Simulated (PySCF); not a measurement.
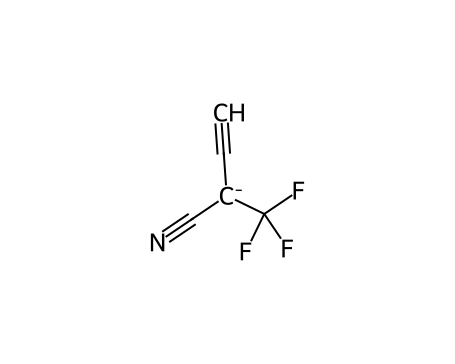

The species has charge −1 and is a spin singlet. Computed geometry: GFN2-xTB optimisation. No frequency run is at hand to confirm it as a minimum. Properties computed with PBE0/def2-SVPD, gas phase (PySCF 2.14.0).

Estimate the mean static polarisability.

76.3 bohr³.

Estimate the HOMO energy (Kohn–Sham orbital).

−1.32 eV.

Time and hardware: the TDDFT PBE0/def2-SVPD run behind this (10 atoms in its input) took 27 s of wall time on one thread of Arm Neoverse V1, with a peak memory of 0.81 GiB. The host was shared with other jobs, which can slow a run.
